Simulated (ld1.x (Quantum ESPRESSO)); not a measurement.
**Pseudopotential generation for oxygen: PAW, PBE**

Do these settings give a usable potential? It is generated, then checked for transferability, scattering, ghosts and hardness.

The numbers are computed with ld1.x (Quantum ESPRESSO) 7.5 (PBE, non-relativistic, spin-unpolarised reference atom).

## 1. The atom and the settings

Typed settings, in words:

| Quantity | Value |
| --- | --- |
| element | oxygen (O, Z = 8) |
| type | PAW |
| frozen core | none |
| valence charge | 8 |
| reference configuration | 1s2 2s2 2p4 |
| partial waves | 1s (bound): rcut 0.30, rcutus 0.40 bohr; 2s (bound): rcut 0.30, rcutus 0.40 bohr; 2p (bound): rcut 0.70, rcutus 1.00 bohr; 2p channel at 0.35 Ry: rcut 0.70, rcutus 1.00 bohr; 3d channel at 0.3 Ry: rcut 0.70, rcutus 0.85 bohr; 3d channel at 1.75 Ry: rcut 0.70, rcutus 0.85 bohr |
| local potential | all-electron potential smoothed inside 0.50 bohr (lloc = -2) |
| core correction | not asked for |
| augmentation charge | PSQ, inside the norm-conserving radii |

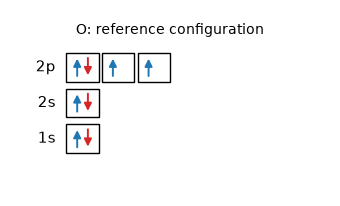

The outer shells as boxes. The arrows follow Hund's rule for the drawing; the calculation itself is spin-unpolarised.

The nodes and maxima of the atom's own shells, from an earlier all-electron run, set the scale for the radii.

All-electron outer shells of the reference configuration (PBE, non-relativistic, ld1.x):

| shell | level (eV) | outermost node (bohr) | outermost maximum (bohr) |
| --- | --- | --- | --- |
| 1s | -514.26 | – | 0.13 |
| 2s | -23.91 | 0.28 | 0.87 |
| 2p | -9.04 | – | 0.82 |

## 2. Generating the potential

Contents of O.in:

```
 &input
   title='O', zed=8., rel=0, dft='PBE', iswitch=3,
   config='[He] 2s2 2p4 3d-2',
   nld=3, rlderiv=1.10, eminld=-40.0, emaxld=5.0, deld=0.1
 /
 &inputp
   pseudotype=3, lpaw=.true., tm=.true., lloc=-2, rcloc=0.50,
   nlcc=.false.,
   which_augfun='PSQ', rmatch_augfun_nc=.true.,
   file_pseudopw='O.UPF', file_wfcaegen='ae.wfc', file_wfcncgen='nc.wfc', file_beta='beta', file_chi='chi', file_wfcusgen='us.wfc'
 /
6
1S  1  0   2.00   0.00  0.30  0.40  0.0
2S  2  0   2.00   0.00  0.30  0.40  0.0
2P  2  1   4.00   0.00  0.70  1.00  0.0
2P  2  1   0.00   0.35  0.70  1.00  0.0
3D  3  2  -2.00   0.30  0.70  0.85  0.0
3D  3  2  -2.00   1.75  0.70  0.85  0.0
 &test
   configts(1)='1s2 2s2 2p4'
 /
```

Run with:

```console
ld1.x < O.in > O.out
```

The output, O.out (without the banner and most projector matrices):

```text
     Program LD1 v.7.5
     --------------------------- All-electron run ----------------------------

     O

     atomic number is  8.00
     dft =PBE   lsd =0 sic =0 latt =0  beta=0.20 tr2=1.0E-14
     Exchange-correlation= PBE
                           (   1   4   3   4   0   0   0)
     mesh =1095 r(mesh) =  99.04343 a.u. xmin = -7.00 dx = 0.01250
     1 Ry =  13.60569312 eV

     n l     nl                  e(Ry)          e(Ha)          e(eV)
     1 0     1S 1( 2.00)       -37.7973       -18.8987      -514.2589
     2 0     2S 1( 2.00)        -1.7577        -0.8788       -23.9147
     2 1     2P 1( 4.00)        -0.6643        -0.3321        -9.0378

     final scf error:  2.6E-15 reached in  35 iterations

     Etot =    -149.891029 Ry,     -74.945514 Ha,   -2039.371339 eV

     Ekin =     149.468684 Ry,      74.734342 Ha,    2033.625046 eV
     Encl =    -355.645076 Ry,    -177.822538 Ha,   -4838.797771 eV
     Eh   =      72.821016 Ry,      36.410508 Ha,     990.780400 eV
     Exc  =     -16.535652 Ry,      -8.267826 Ha,    -224.979012 eV

     normalization and overlap integrals

     s(1S/1S) =  1.000000  <r> =   0.1997  <r2> =    0.0539  r(max) =   0.1298
     s(2S/2S) =  1.000000  <r> =   1.1407  <r2> =    1.5839  r(max) =   0.8677
     s(2P/2P) =  1.000000  <r> =   1.2656  <r2> =    2.1371  r(max) =   0.8151

     ------------------------ End of All-electron run ------------------------

     --------------------- Generating PAW atomic setup --------------------

      Generating local potential from pseudized AE potential:
      Matching radius rcloc =   0.5000
      Enforcing V''(0)=0 (lloc=-2)

      Local pseudo, rcloc= 0.494 Estimated cut-off energy=   118.76 Ry

      Computing core charge for PAW:
      Integrated core pseudo-charge :   0.00
      Wfc-us  1S rcutus= 0.405  Estimated cut-off energy=   315.08 Ry
      Wfc-us  2S rcutus= 0.405  Estimated cut-off energy=   686.27 Ry
      Wfc-us  2P rcutus= 0.996  Estimated cut-off energy=    76.68 Ry
      Wfc-us  2P rcutus= 0.996  Estimated cut-off energy=    79.72 Ry
      Wfc-us  3D rcutus= 0.857  Estimated cut-off energy=   138.28 Ry
      Wfc-us  3D rcutus= 0.857  Estimated cut-off energy=   139.51 Ry

     Required augmentation: PSQ   radius:    1.000000

     Q pseudized with Bessel functions
     Expected ecutrho=    2962.5208 due to l1=  0   l2=  2

     Estimated PAW energy = -149.891029 Ryd

     The PAW screened D coefficients
   -42.53032    -9.70569     0.00000     0.00000     0.00000     0.00000
    -9.70569    -7.61133     0.00000     0.00000     0.00000     0.00000
     0.00000     0.00000    -0.37164    -0.28703     0.00000     0.00000
     0.00000     0.00000    -0.28703    -0.21842     0.00000     0.00000
     0.00000     0.00000     0.00000     0.00000    -0.02194    -0.02533
     0.00000     0.00000     0.00000     0.00000    -0.02533    -0.02846

     The PAW descreened D coefficients (US)
   -33.53405   -10.63643     0.00000     0.00000     0.00000     0.00000
   -10.63643    -9.35173     0.00000     0.00000     0.00000     0.00000
     0.00000     0.00000     0.42163     0.39822     0.00000     0.00000
     0.00000     0.00000     0.39822     0.36686     0.00000     0.00000
     0.00000     0.00000     0.00000     0.00000    -0.03813    -0.03999
     0.00000     0.00000     0.00000     0.00000    -0.03999    -0.04145

     ------------------- End of pseudopotential generation -------------------

     [... the all-electron block is printed once more ...]


     Computing logarithmic derivative in   1.09344

       Warning: n=1, l=0 expected 0 nodes, found 1
       Setting wfc to zero for this iteration
       (This warning will only be printed once per wavefunction)

     Computing logarithmic derivative in   1.09344
     Computing the partial wave expansion
     R is outside the sphere for l=    0 j= 0.00
     R is outside the sphere for l=    0 j= 0.00
     R is outside the sphere for l=    1 j= 0.00
     R is outside the sphere for l=    1 j= 0.00
     R is outside the sphere for l=    2 j= 0.00
     R is outside the sphere for l=    2 j= 0.00

     ---------------------- Testing the pseudopotential ----------------------

     O

     atomic number is  8.00   valence charge is  8.00
     dft = SLA  PW   PBX  PBC   lsd =0 sic =0 latt =0  beta=0.20 tr2=1.0E-14
     mesh =1095 r(mesh) =  99.04343 xmin = -7.00 dx = 0.01250

     n l     nl             e AE (Ry)        e PS (Ry)    De AE-PS (Ry)
     1 0     1S   1( 2.00)      -37.79733      -37.79733       -0.00000
     2 0     2S   1( 2.00)       -1.75770       -1.75770       -0.00000
     2 1     2P   1( 4.00)       -0.66426       -0.66426        0.00000

     eps = 2.4E-15  iter =  1

     Etot =    -149.891029 Ry,     -74.945514 Ha,   -2039.371339 eV
     Etotps =  -149.891028 Ry,     -74.945514 Ha,   -2039.371333 eV

     Ekin =     149.468784 Ry,      74.734392 Ha,    2033.626404 eV
     Encl =    -355.645176 Ry,    -177.822588 Ha,   -4838.799126 eV
     Ehrt =      72.821016 Ry,      36.410508 Ha,     990.780402 eV
     Ecxc =     -16.535652 Ry,      -8.267826 Ha,    -224.979013 eV

     ---------------------- End of pseudopotential test ----------------------
```

Run time: 0.74 s. Hardware: 1 thread, shared host. This counts the later configuration tests of the new file too.

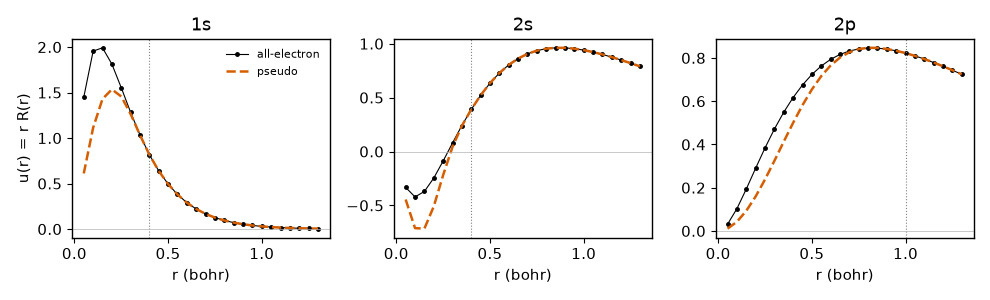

Bound waves of the atom and their pseudo partners (1s, 2s, 2p), with the matching radii dotted. The curves join 26 sampled radii.

## 3. Configuration tests

Contents of O.test.in:

```
 &input
   title='O', zed=8., rel=0, dft='PBE', iswitch=2,
   config='[He] 2s2 2p4 3d-2'
 /
 &test
   file_pseudo='O.UPF', nconf=8,
   configts(1)='1s2 2s2 2p4',
   configts(2)='1s2 2s2 2p3',
   configts(3)='1s2 2s2 2p2',
   configts(4)='1s2 2s2 2p1',
   configts(5)='1s2 2s2 2p4.3',
   configts(6)='1s2 2s2 2p0',
   configts(7)='1s2 2s1 2p4',
   configts(8)='1s2 2s1 2p5'
 /
```

Run with:

```console
ld1.x < O.test.in > O.test.out
```

O.test.out, the pseudopotential blocks, each with the warnings that came before it:

```text
     Warning: n=1, l=0 expected 0 nodes, found 1
     ---------------------- Testing the pseudopotential ----------------------

     O

     atomic number is  8.00   valence charge is  8.00
     dft =SLA  PW   PBX  PBC   lsd =0 sic =0 latt =0  beta=0.20 tr2=1.0E-14
     mesh =1095 r(mesh) =  99.04343 xmin = -7.00 dx = 0.01250

     n l     nl             e AE (Ry)        e PS (Ry)    De AE-PS (Ry)
     1 0     1S   1( 2.00)      -37.79733      -37.79733       -0.00000
     2 0     2S   1( 2.00)       -1.75770       -1.75770       -0.00000
     2 1     2P   1( 4.00)       -0.66426       -0.66426        0.00000

     eps = 2.4E-15  iter =  1

     Etot =    -149.891029 Ry,     -74.945514 Ha,   -2039.371338 eV
     Etotps =  -149.891028 Ry,     -74.945514 Ha,   -2039.371333 eV

     Ekin =     149.468784 Ry,      74.734392 Ha,    2033.626404 eV
     Encl =    -355.645176 Ry,    -177.822588 Ha,   -4838.799126 eV
     Ehrt =      72.821016 Ry,      36.410508 Ha,     990.780402 eV
     Ecxc =     -16.535652 Ry,      -8.267826 Ha,    -224.979013 eV

     ---------------------- End of pseudopotential test ----------------------
```

7 tests gave no usable energy difference (1s2 2s2 2p3; 1s2 2s2 2p2; 1s2 2s2 2p1; 1s2 2s2 2p4.3; others); the test run stopped with "negative rho".

## 4. Scattering by logarithmic derivatives

Taken from the files of the generation run. The phase is arctan(r·u′/u) with u = r·R, unwrapped, with energies in Ry. A pole is an energy at which the radial function vanishes at the test radius. The pseudo phase is shifted by a multiple of π to meet the all-electron one at the reference energy. Levels narrower than the energy grid can be missing from the poles. Left out: d, where the overlap operator is not positive , so their phases aren't trusted. The last column is the largest difference on the grid between −1 and +1 Ry.

| channel | radius (bohr) | reference (Ry) | poles AE | poles PS | window around the reference with phases within 0.05 rad (Ry) | largest difference near zero (rad) |
| --- | --- | --- | --- | --- | --- | --- |
| s | 1.09 | -1.76 | -37.71, 4.90 | -37.71, 4.91 | the whole range | 0.000 |
| p | 1.09 | -0.66 | 4.08 | 4.09 | the whole range | 0.000 |

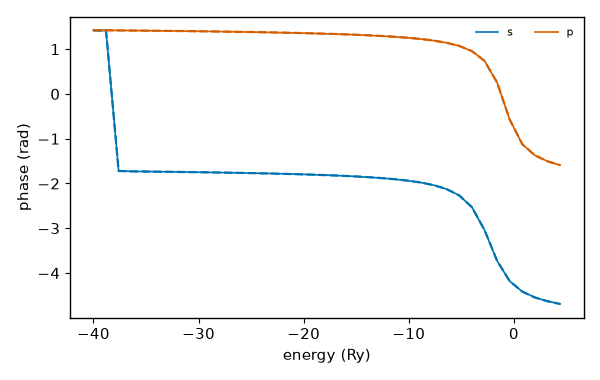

All-electron (solid) and pseudo (dashed) phases against energy.

## 5. Cutoff and ghost test in a Bessel basis

This step uses the generator's waves and projectors in a separate script. Basis: spherical Bessel functions vanishing at 20 bohr, q² up to the cutoff; potential fixed at the reference.

Even at 400 Ry an occupied level stays 108 mRy from its reference, so no cutoffs are read. The overlap operator is not positive in d (lowest eigenvalue -5.144), so the test is not defined there. The ghost test is not conclusive.

## 6. Results

```
                                                quantity                        value
                                                 cutoffs               not determined
                                            bound ghosts               not determined
                                     configuration tests  no usable energy difference
largest phase difference near zero energy, channels read                    0.000 rad
         lowest eigenvalue of the overlap (Bessel basis)                   -5.144 (d)
               density cutoff estimated by the generator                      2963 Ry
```

In words: The overlap operator is not positive definite in d, so a plane-wave run would break down once the basis is large enough. The test run broke off, so later configurations gave nothing; no test gave an energy difference. Even at 400 Ry an occupied level stays 108 mRy from its reference, so no cutoffs are read. Ghosts could not be judged. Near zero energy the phases of the channels with partial waves that could be evaluated agree within 0.001 rad.
